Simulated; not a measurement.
# Geometry relaxation of PtSe

- system: PtSe (F-43m, 2 atoms in the cell)
- method: DFT, PBEsol, plane waves, PAW, no spin polarisation

The structure was built on a prototype by a generator; it need not be a known phase. Figures and captions count atoms from 1; the log counts them from 0 in places.

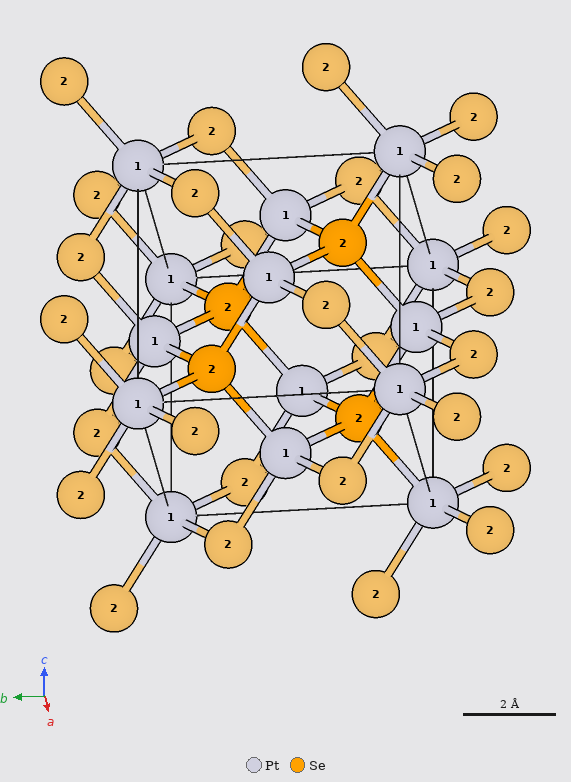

Figure 1. The input geometry (ball-and-stick view of the cell 4 times as large as that of the calculation, set on its symmetry axes, seen at an oblique angle; neighbours outside the cell are drawn fainter; atoms are numbered from 1 in the order of the input). An atom can appear more than once, as a periodic image. Near neighbours in the periodic cell (some may lie outside the picture): Pt has 4 Se at 2.50 Å; Se has 4 Pt at 2.50 Å.

Input file
```yaml
crystal:
  lattice:
    - [0.0, 2.8896032426, 2.8896032426]
    - [2.8896032426, 0.0, 2.8896032426]
    - [2.8896032426, 2.8896032426, 0.0]
  atoms:
    - { symbol: Pt, position: [0.0, 0.0, 0.0] }
    - { symbol: Se, position: [0.25, 0.25, 0.25] }
kpoints:
  mp_grid: { grid: [13, 13, 13] }
scf:
  occupations: { method: fermi_dirac, width: 0.1 }
  mixing: { preconditioner: none, algorithm: broyden, beta: 0.5, ndim: 2 }
hamiltonian:
  xc: pbesol
  pseudopotentials: { kind: paw }
output:
  forces: true
  stress: true
relax:
  f_tol: 0.005
  max_steps: 40
  cell: {}
```

Launch command:
```bash
dft run input.yaml --threads 1 --pin off --max-ram 2048MiB --backend cpu --events-out ev --progress --plain --runs-dir out
```

Log
```
The last accepted step is kept in [file] (removed where the run ends without a failure and the disk answers)
Engine: dft, aarch64-unknown-linux-gnu
Pseudopotentials: kind: paw
Pseudopotential: Pt, paw, valence charge 18, recommended cutoff 420 eV (normal), Pt.paw
Pseudopotential: Se, paw, valence charge 16, recommended cutoff 420 eV (normal), Se.paw
Functional definition: PBEsol
  exchange = pbesol_x
  correlation = pbesol_c
Crystal: 2 atoms, lattice volume = 48.255 Å³
Basis set: ecut = 420 eV, 941 PW (Γ), exchange–correlation on 60×60×60 points (8 copies of the dense FFT grid, shifted against one another)
Bands: 21, of which v1, the nominal top of the filled ones, is band 17 counted from 1 (16 counted from 0)
Symmetry: 24 space group operations
Space group: F-43m (ITA 216), of the structure as read, at distance tolerance 3.6e-5 Å
k-points: 84 of 2197 (time reversal used)
Non-local potential: Pt, projectors of the file, l = 0: 3, l = 1: 2, l = 2: 2, l = 3: 1
Non-local potential: Se, projectors of the file, l = 0: 2, l = 1: 2, l = 2: 3, l = 3: 1
PAW form: soft (Blöchl's): semilocal exchange-correlation on the pseudo side does not see the compensation charge
PAW frozen core: Pt, regenerated for the run's functional, and the local potential with it (the file was generated under x = pbe(κ = 0.804, μ = 0.2195149727645171), c = pbe(β = 0.06672455060314922))
PAW frozen core: Se, regenerated for the run's functional, and the local potential with it (the file was generated under x = pbe(κ = 0.804, μ = 0.2195149727645171), c = pbe(β = 0.06672455060314922))
PAW one-centre angular grid: Pt, 590 points (default); XC on 64 Gauss nodes
PAW one-centre angular grid: Se, 590 points (default); XC on 64 Gauss nodes
Initial density: superposition of atomic densities (neutral atoms: chi_scale 0, normalization atom), corrected by the library's trained network
Initial wavefunctions: pseudopotential atomic-orbital guess
Functional: x = pbesol(κ = 0.804, μ = 0.12345679012345678), c = pbesol(β = 0.046)
SCF iter   1: F=—  HF=-17807.794299 eV  |F-HF|=—  |Δ(HF+E_count)|=         —  Δρ=4.56e-3  dr2=1.55e-2  ethr=1.77e-3  ⟨swp⟩=5.3  Hψ=7669  notcnv=0
SCF iter   2: F=—  HF=-17807.794749 eV  |F-HF|=—  |Δ(HF+E_count)|=   4.50e-4  Δρ=4.13e-3  dr2=1.26e-2  ethr=4.57e-5  ⟨swp⟩=2.0  Hψ=3098  notcnv=0  κ⁻¹=1.0e0(r=1)
SCF iter   3: F=—  HF=-17807.792113 eV  |F-HF|=—  |Δ(HF+E_count)|=   2.64e-3  Δρ=7.08e-4  dr2=1.89e-4  ethr=3.70e-5  ⟨swp⟩=2.0  Hψ=2219  notcnv=0  κ⁻¹=1.1e-2(r=2)
SCF iter   4: F=—  HF=-17807.792160 eV  |F-HF|=—  |Δ(HF+E_count)|=   4.72e-5  Δρ=2.66e-4  dr2=1.83e-5  ethr=5.56e-7  ⟨swp⟩=2.0  Hψ=2352  notcnv=0  κ⁻¹=2.9e-3(r=2)
SCF iter   5: F=—  HF=-17807.792183 eV  |F-HF|=—  |Δ(HF+E_count)|=   2.34e-5  Δρ=4.14e-5  dr2=4.45e-7  ethr=5.38e-8  ⟨swp⟩=2.0  Hψ=2458  notcnv=0  κ⁻¹=9.9e-2(r=2)
SCF iter   6: F=-17807.792184 eV  HF=-17807.792184 eV  |F-HF|=9.29e-8  |Δ(HF+E_count)|=   6.53e-7  Δρ=1.83e-5  dr2=8.82e-8  ethr=2.94e-10  ⟨swp⟩=4.0  Hψ=5853  notcnv=0
SCF 1 converged in 6 iterations: F = -17807.792184 eV  dr2 = 8.82e-8
  greatest PAW one-centre occupation: 1.000 electrons in one spin orbital (limit 2), on the Se atom at site 1 (counted from 0), in its partial waves of l = 2
relax step   1: F+E_penalty+E_count = -17807.79218400 eV  Δ(F+E_penalty+E_count) = +0.000e0 eV  max|allowed force component| = 6.939e-17 eV/Å  Δτ_max = 0.0000 Å  P = -7.724 GPa  Ω = 48.255 Å³  (6 SCF iters, dr2 threshold 1.00e-7 eV, accepted)
Crystal: 2 atoms, lattice volume = 43.021 Å³
Basis set: ecut = 420 eV, 869 PW (Γ), exchange–correlation on 60×60×60 points (8 copies of the dense FFT grid, shifted against one another)
Initial density: handed on by an earlier stage of this run
Initial wavefunctions: those handed on with the density
iter 1 solved again at ethr=3.62e-5 eV; its pass at ethr=3.10e-3 eV (dr2=1.23e-2 eV) is discarded
SCF iter   1: F=—  HF=-17807.889837 eV  |F-HF|=—  |Δ(HF+E_count)|=         —  Δρ=5.73e-3  dr2=1.35e-2  ethr=3.62e-5  ⟨swp⟩=2.0  Hψ=9807  notcnv=0
SCF iter   2: F=—  HF=-17807.889481 eV  |F-HF|=—  |Δ(HF+E_count)|=   3.56e-4  Δρ=4.22e-3  dr2=9.45e-3  ethr=3.62e-5  ⟨swp⟩=2.3  Hψ=2733  notcnv=0  κ⁻¹=1.0e0(r=1)
SCF iter   3: F=—  HF=-17807.887510 eV  |F-HF|=—  |Δ(HF+E_count)|=   1.97e-3  Δρ=1.48e-3  dr2=4.42e-4  ethr=2.78e-5  ⟨swp⟩=2.0  Hψ=2224  notcnv=0  κ⁻¹=1.1e-2(r=2)
SCF iter   4: F=—  HF=-17807.887583 eV  |F-HF|=—  |Δ(HF+E_count)|=   7.35e-5  Δρ=9.66e-5  dr2=1.75e-6  ethr=1.30e-6  ⟨swp⟩=2.3  Hψ=3217  notcnv=0  κ⁻¹=4.4e-2(r=2)
SCF iter   5: F=—  HF=-17807.887572 eV  |F-HF|=—  |Δ(HF+E_count)|=   1.12e-5  Δρ=4.74e-5  dr2=4.50e-7  ethr=5.88e-10  ⟨swp⟩=4.0  Hψ=6145  notcnv=0  κ⁻¹=1.2e-3(r=2)
SCF iter   6: F=-17807.887573 eV  HF=-17807.887573 eV  |F-HF|=8.91e-8  |Δ(HF+E_count)|=   5.06e-7  Δρ=1.45e-5  dr2=1.22e-7  ethr=5.88e-10  ⟨swp⟩=4.0  Hψ=5792  notcnv=0
SCF 2 converged in 6 iterations: F = -17807.887573 eV  dr2 = 1.22e-7
relax step   2: F+E_penalty+E_count = -17807.88757265 eV  Δ(F+E_penalty+E_count) = -9.539e-2 eV  max|allowed force component| = 9.714e-17 eV/Å  Δτ_max = 0.0000 Å  P = +3.286 GPa  Ω = 43.021 Å³  energy of the carried Pulay correction = +8.801e-4 eV  (6 SCF iters, dr2 threshold 2.00e-7 eV, accepted)
Crystal: 2 atoms, lattice volume = 44.460 Å³
Basis set: ecut = 420 eV, 893 PW (Γ), exchange–correlation on 60×60×60 points (8 copies of the dense FFT grid, shifted against one another)
iter 1 solved again at ethr=3.59e-6 eV; its pass at ethr=3.10e-3 eV (dr2=1.22e-3 eV) is discarded
SCF iter   1: F=—  HF=-17807.899068 eV  |F-HF|=—  |Δ(HF+E_count)|=         —  Δρ=1.75e-3  dr2=1.39e-3  ethr=3.59e-6  ⟨swp⟩=2.0  Hψ=10695  notcnv=0
SCF iter   2: F=—  HF=-17807.899060 eV  |F-HF|=—  |Δ(HF+E_count)|=   8.51e-6  Δρ=1.38e-3  dr2=1.08e-3  ethr=3.59e-6  ⟨swp⟩=2.9  Hψ=3303  notcnv=0  κ⁻¹=1.0e0(r=1)
SCF iter   3: F=—  HF=-17807.898833 eV  |F-HF|=—  |Δ(HF+E_count)|=   2.26e-4  Δρ=4.55e-4  dr2=4.38e-5  ethr=3.18e-6  ⟨swp⟩=2.0  Hψ=2219  notcnv=0  κ⁻¹=9.7e-3(r=2)
SCF iter   4: F=—  HF=-17807.898841 eV  |F-HF|=—  |Δ(HF+E_count)|=   7.22e-6  Δρ=3.18e-5  dr2=2.31e-7  ethr=1.29e-7  ⟨swp⟩=2.7  Hψ=3158  notcnv=0  κ⁻¹=3.7e-2(r=2)
SCF iter   5: F=-17807.898841 eV  HF=-17807.898841 eV  |F-HF|=5.30e-8  |Δ(HF+E_count)|=   2.48e-7  Δρ=1.50e-5  dr2=5.22e-8  ethr=5.88e-10  ⟨swp⟩=4.0  Hψ=5742  notcnv=0
SCF 3 converged in 5 iterations: F = -17807.898841 eV  dr2 = 5.22e-8
relax step   3: F+E_penalty+E_count = -17807.89884098 eV  Δ(F+E_penalty+E_count) = -1.127e-2 eV  max|allowed force component| = 4.626e-17 eV/Å  Δτ_max = 0.0000 Å  P = -0.590 GPa  Ω = 44.460 Å³  energy of the carried Pulay correction = +6.282e-4 eV  (5 SCF iters, dr2 threshold 2.00e-7 eV, accepted)
Crystal: 2 atoms, lattice volume = 44.235 Å³
iter 1 solved again at ethr=5.00e-8 eV; its pass at ethr=3.10e-3 eV (dr2=1.70e-5 eV) is discarded
SCF iter   1: F=—  HF=-17807.899327 eV  |F-HF|=—  |Δ(HF+E_count)|=         —  Δρ=2.65e-4  dr2=3.11e-5  ethr=5.00e-8  ⟨swp⟩=3.7  Hψ=10475  notcnv=0
SCF iter   2: F=—  HF=-17807.899326 eV  |F-HF|=—  |Δ(HF+E_count)|=   1.00e-6  Δρ=2.06e-4  dr2=2.37e-5  ethr=5.00e-8  ⟨swp⟩=2.0  Hψ=3106  notcnv=0  κ⁻¹=1.0e0(r=1)
SCF iter   3: F=—  HF=-17807.899320 eV  |F-HF|=—  |Δ(HF+E_count)|=   5.06e-6  Δρ=6.83e-5  dr2=9.67e-7  ethr=5.00e-8  ⟨swp⟩=2.0  Hψ=2333  notcnv=0  κ⁻¹=9.8e-3(r=2)
SCF iter   4: F=-17807.899321 eV  HF=-17807.899321 eV  |F-HF|=3.29e-9  |Δ(HF+E_count)|=   7.56e-8  Δρ=4.49e-6  dr2=4.19e-9  ethr=5.88e-10  ⟨swp⟩=4.0  Hψ=5686  notcnv=0
SCF 4 converged in 4 iterations: F = -17807.899321 eV  dr2 = 4.19e-9
relax step   4: F+E_penalty+E_count = -17807.89932057 eV  Δ(F+E_penalty+E_count) = -4.796e-4 eV  max|allowed force component| = 6.014e-17 eV/Å  Δτ_max = 0.0000 Å  P = -0.033 GPa  Ω = 44.235 Å³  energy of the carried Pulay correction = +6.671e-4 eV  (4 SCF iters, dr2 threshold 2.00e-7 eV, accepted)
Basis set: ecut = 420 eV, 893 PW (Γ), exchange–correlation on 54×54×54 points (8 copies of the dense FFT grid, shifted against one another)
Initial wavefunctions: pseudopotential atomic-orbital guess (no wavefunctions were taken with the density)
iter 1 solved again at ethr=2.02e-7 eV; its pass at ethr=3.10e-3 eV (dr2=6.88e-5 eV) is discarded
SCF iter   1: F=—  HF=-17807.898524 eV  |F-HF|=—  |Δ(HF+E_count)|=         —  Δρ=1.47e-4  dr2=1.53e-6  ethr=2.02e-7  ⟨swp⟩=3.0  Hψ=12033  notcnv=0
SCF iter   2: F=—  HF=-17807.898529 eV  |F-HF|=—  |Δ(HF+E_count)|=   5.07e-6  Δρ=6.89e-5  dr2=3.24e-7  ethr=4.50e-9  ⟨swp⟩=2.5  Hψ=3035  notcnv=0  κ⁻¹=1.0e0(r=1)
SCF iter   3: F=—  HF=-17807.898529 eV  |F-HF|=—  |Δ(HF+E_count)|=   2.14e-7  Δρ=1.82e-5  dr2=7.12e-8  ethr=9.53e-10  ⟨swp⟩=2.0  Hψ=3179  notcnv=0  κ⁻¹=4.1e-1(r=2)
SCF iter   4: F=—  HF=-17807.898529 eV  |F-HF|=—  |Δ(HF+E_count)|=   1.06e-8  Δρ=6.00e-6  dr2=7.20e-9  ethr=2.09e-10  ⟨swp⟩=2.0  Hψ=2371  notcnv=0  κ⁻¹=2.3e-1(r=2)
SCF iter   5: F=—  HF=-17807.898529 eV  |F-HF|=—  |Δ(HF+E_count)|=   1.08e-9  Δρ=2.35e-6  dr2=4.86e-10  ethr=2.12e-11  ⟨swp⟩=2.0  Hψ=2253  notcnv=0  κ⁻¹=1.5e-2(r=2)
SCF iter   6: F=—  HF=-17807.898529 eV  |F-HF|=—  |Δ(HF+E_count)|=  7.02e-10  Δρ=5.69e-7  dr2=5.17e-11  ethr=1.43e-12  ⟨swp⟩=2.8  Hψ=3136  notcnv=0  κ⁻¹=6.6e-2(r=2)
SCF iter   7: F=-17807.898529 eV  HF=-17807.898529 eV  |F-HF|=0.00e0  |Δ(HF+E_count)|=  7.28e-12  Δρ=2.31e-7  dr2=5.80e-12  ethr=1.00e-12  ⟨swp⟩=5.0  Hψ=7172  notcnv=0
SCF 5 converged in 7 iterations: F = -17807.898529 eV  dr2 = 5.80e-12
relax step   5: F+E_penalty+E_count = -17807.89852894 eV  Δ(F+E_penalty+E_count) = +7.916e-4 eV  max|allowed force component| = 6.014e-17 eV/Å  Δτ_max = 0.0000 Å  P = -0.025 GPa  Ω = 44.235 Å³  stress off target by 2.47e-2 GPa  SCF on the basis re-selected at this cell (its energy is not comparable with the rows above)  (7 SCF iters)
```

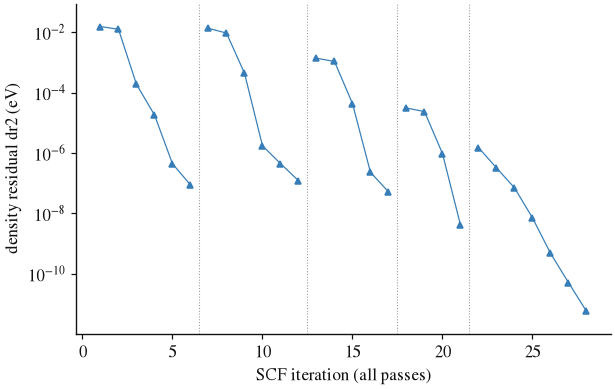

Figure 2. Convergence of the self-consistent field: density residual dr2 against the SCF iteration. The dotted lines part the SCF passes of the relaxation: geometry steps, rejected trials and re-solves on a re-selected basis. The 5 passes take 4 to 7 iterations each, 28 in all.

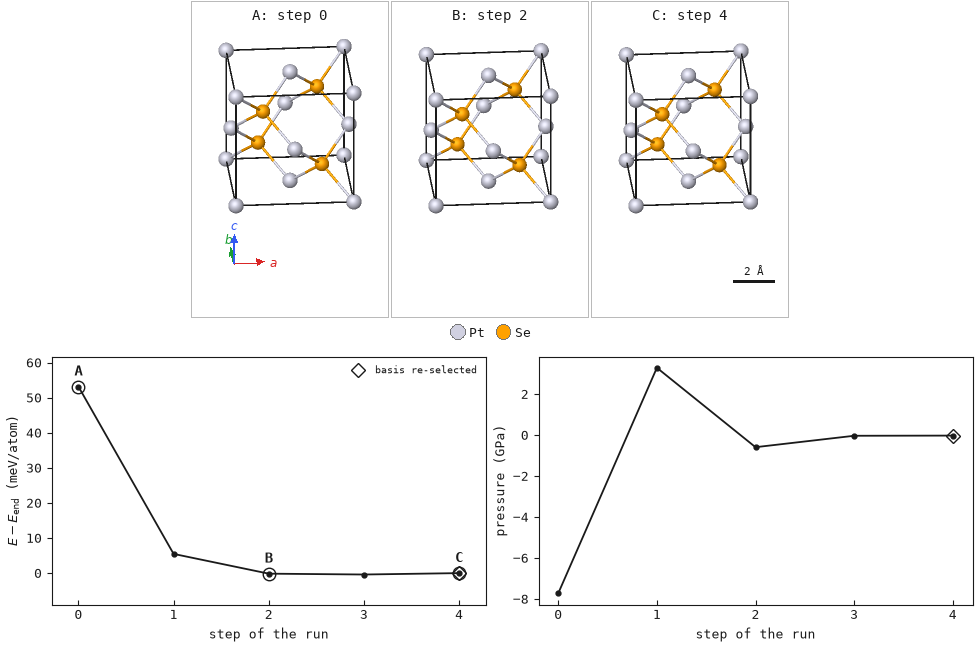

Figure 3. Frames of the relaxation (ball-and-stick view of the cell 4 times as large as that of the calculation, set on its symmetry axes, seen at an oblique angle) above the curves, on which the letters mark them (the first geometry is step 0 here and step 1 in the log).

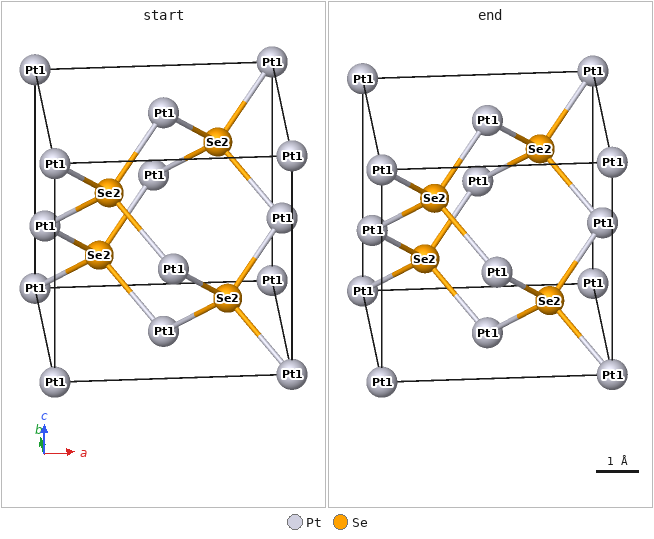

Figure 4. Before (left) and after (right) the relaxation, at one scale (ball-and-stick view of the cell 4 times as large as that of the calculation, set on its symmetry axes, seen at an oblique angle). The atoms keep their places relative to the cell (all moves are under 0.005 Å). The drawn cell changes as follows: a = b = c 5.779 → 5.614 Å (−2.9 %); the volume changes by −8.3 %. Among the contacts that change: Pt1–Se2 2.502 → 2.431 Å. The space group stays F-43m (No. 216). The energy falls by 53.6 meV per atom in 3 geometry steps. All forces vanish by symmetry, so only the cell relaxes. The pressure goes from −7.72 to −0.02 GPa. A last SCF at the same geometry on a re-selected plane-wave basis shifts the energy by +0.4 meV per atom. (Atoms are counted from 1 in the order of the input.)

```
basis re-selected at this cell: Δ(F+E_penalty+E_count) = +7.916e-4 eV, ΔP = +0.009 GPa vs the last step (what re-selecting the basis moved, of the pressure what is left beyond the Pulay correction that the steps carried, after the strain that the cell walked since its last selection, with what the two solves' SCF thresholds leave and, on support functions, any second-order correction that the steps lacked; it is no measure of the basis error at this ecutwfc). The dense FFT grid was sized anew with the basis: this SCF ran on 27×27×27 points, the steps before it on 30×30×30, so part of this shift can come from that change (see relax.cell in the input reference). This SCF's stress stands 2.47e-2 GPa from its target on what of the cell is left free (relax.cell.stress_tol is 5.00e-2 GPa) and its largest allowed force component is 6.01e-17 eV/Å (relax.f_tol is 5.00e-3 eV/Å): within both
SCF converged after 7 iterations
Stability not checked: this state was not tested for a lower state beside it, because the mixer in use, unlike msr1, does not test its closes by its own steps (another_mixer; see scf.mixing.algorithm and scf.lower_state_search)
Free energy (F): -17807.898529 eV
Harris-Foulkes:  -17807.898529 eV  (|F-HF|=0.00e0)
Internal energy: -17807.843141 eV  (E = F + TS)
E sigma→0 (E₀):  -17807.870835 eV
Entropy (-TS):   -0.055388 eV (-27.694 meV/atom)
Fermi energy:    12.181480 eV
--- Per-component energies (eV) ---
  E_band       = -668.032491
  E_kinetic    = 756.967177
  E_local      = -4693.891770  (includes V_loc(G=0)·N_el)
  E_nonlocal   = -385.806548
  E_hartree    = 2066.024623
  E_xc         = -362.487068
  E_vxc        = -399.016668  (∫ρ·V_xc dr)
  E_paw        = -11187.190038  (= ΣΔE_a)
  E_vpaw       = -78.333497  (= ΣTr[D̂ρ^β])
  E_aug_tail   = -0.000429  (compensation charges beyond the density's cutoff)
  E_ewald      = -4002.754520
  E_core_change = 1.295432  (= ΣΔE_core)
  E_smearing   = -0.055388  (= −TS)
  E_closure    = 0.000000  (closes the sum)
  Σ components = -17807.898529   (vs F -17807.898529, Δ=0.00e0)
--- Forces (eV/Å), atoms counted from 1 ---
  atom   1  Pt    -0.00000000     0.00000000    -0.00000000
  atom   2  Se    -0.00000000     0.00000000     0.00000000
  max |Σ_I F_I| component: 2.68e-16 eV/Å
--- Stress (GPa, compression-positive) ---
       -0.024708       0.000000       0.000000
        0.000000      -0.024708       0.000000
        0.000000       0.000000      -0.024708
  P = ⅓ Tr σ = -0.0247 GPa (-0.247 kbar)
--- Relaxed structure (4 steps of the walk, 4 accepted, 1 SCFs on fresh bases) ---
  F+E_penalty+E_count = -17807.89852894 eV   max|allowed force component| = 6.014e-17 eV/Å   (the final SCF, on the basis selected at the relaxed cell)
  cell:  # Å, volume = 44.2350 Å³
    - [-1.1116668702393924e-32, 2.8070194549782688, 2.8070194549782688]
    - [2.8070194549782688, -3.3717032123926294e-33, 2.8070194549782688]
    - [2.8070194549782688, 2.8070194549782688, -1.81395244371083e-32]
  atoms:
    - { symbol: Pt, position: [1.1324480303450617e-33, -6.448939622571962e-34, -2.0655525764612473e-33] }
    - { symbol: Se, position: [0.25, 0.25, 0.25] }
```

Trajectory as extended XYZ (Å, eV, eV/Å), 5 frames, from step=1 to step=5
```
2
Lattice="0.0000 2.8896 2.8896 2.8896 0.0000 2.8896 2.8896 2.8896 0.0000" Properties=species:S:1:pos:R:3:forces:R:3 step=1 energy=-17807.79218 pressure_GPa=-7.72
Pt    0.0000    0.0000    0.0000    0.0000   0.0000   0.0000
Se    1.4448    1.4448    1.4448    0.0000   0.0000   0.0000
2
Lattice="0.0000 2.7811 2.7811 2.7811 0.0000 2.7811 2.7811 2.7811 0.0000" Properties=species:S:1:pos:R:3:forces:R:3 step=2 energy=-17807.88757 pressure_GPa=3.29
Pt    0.0000    0.0000    0.0000    0.0000   0.0000   0.0000
Se    1.3906    1.3906    1.3906    0.0000   0.0000   0.0000
2
Lattice="0.0000 2.8118 2.8118 2.8118 0.0000 2.8118 2.8118 2.8118 0.0000" Properties=species:S:1:pos:R:3:forces:R:3 step=3 energy=-17807.89884 pressure_GPa=-0.59
Pt    0.0000    0.0000    0.0000    0.0000   0.0000   0.0000
Se    1.4059    1.4059    1.4059    0.0000   0.0000   0.0000
2
Lattice="0.0000 2.8070 2.8070 2.8070 0.0000 2.8070 2.8070 2.8070 0.0000" Properties=species:S:1:pos:R:3:forces:R:3 step=4 energy=-17807.89932 pressure_GPa=-0.03
Pt    0.0000    0.0000    0.0000    0.0000   0.0000   0.0000
Se    1.4035    1.4035    1.4035    0.0000   0.0000   0.0000
2
Lattice="0.0000 2.8070 2.8070 2.8070 0.0000 2.8070 2.8070 2.8070 0.0000" Properties=species:S:1:pos:R:3:forces:R:3 step=5 energy=-17807.89853 pressure_GPa=-0.02
Pt    0.0000    0.0000    0.0000    0.0000   0.0000   0.0000
Se    1.4035    1.4035    1.4035    0.0000   0.0000   0.0000
```

Results in brief

| quantity | value |
| --- | --- |
| outcome | converged |
| space group (tolerance 0.01 Å) | F-43m (216) |
| electrons treated | 34 |
| free energy | −17807.8985 eV |
| Fermi energy | 12.181 eV |
| pressure | −0.02 GPa |
| final volume | 44.24 Å³ |
| largest force (length of the vector) at the end | under 0.001 eV/Å |
| final cell | a = 3.970 Å, b = 3.970 Å, c = 3.970 Å, α = 60.00°, β = 60.00°, γ = 60.00° |
| hardware | 1 thread of Arm Neoverse V2, 112 GiB of memory available, shared host |
| wall time | 29 s |
| peak memory | 0.38 GiB |

Remarks

Settings chosen away from the usual ones: magnetization = null, scf.mixing.preconditioner = "none", scf.mixing.algorithm = "broyden", scf.mixing.beta = 0.5, scf.mixing.ndim = 2. These settings are looser than, or depart from, a standard set-up, so the numbers are not reference values for this system. Spin–orbit coupling is left out, which matters for Pt.
